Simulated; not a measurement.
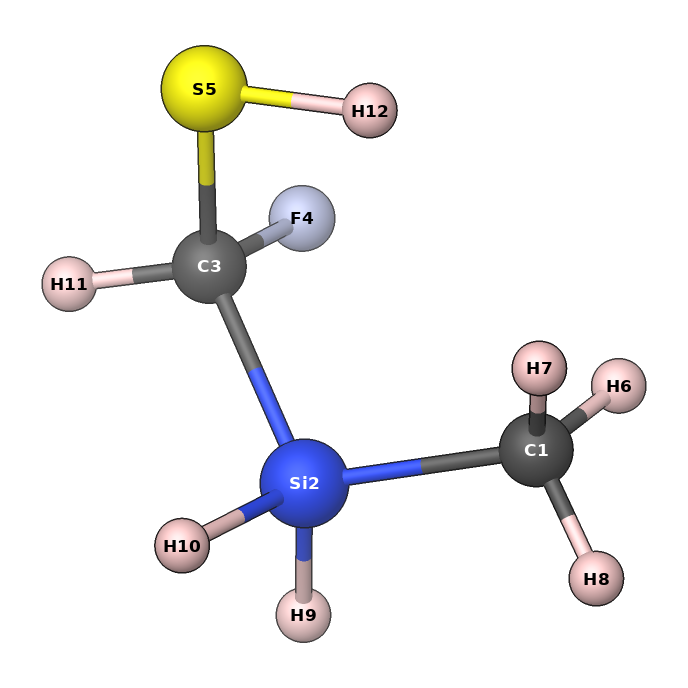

Distant atoms are faded towards the background colour. The computed structure is the end point of a PBE0-D4/def2-TZVP optimisation. No frequency run is at hand to confirm it as a minimum.

### Which atoms or bonds are stereogenic?

Centres: C3.

### What are the Cahn–Ingold–Prelog descriptors?

C3: S (priorities S5 > Si2 > F4 > H11).

### Give a SMILES with the stereochemistry.

C[SiH2][C@H](F)S

Run time: a run of the PBE0-D4/def2-TZVP relaxation behind this (12 atoms in its input) took 15 s of wall time on 4 threads of Intel Xeon Platinum 8559C. The host was shared with other jobs. The program was a development build.
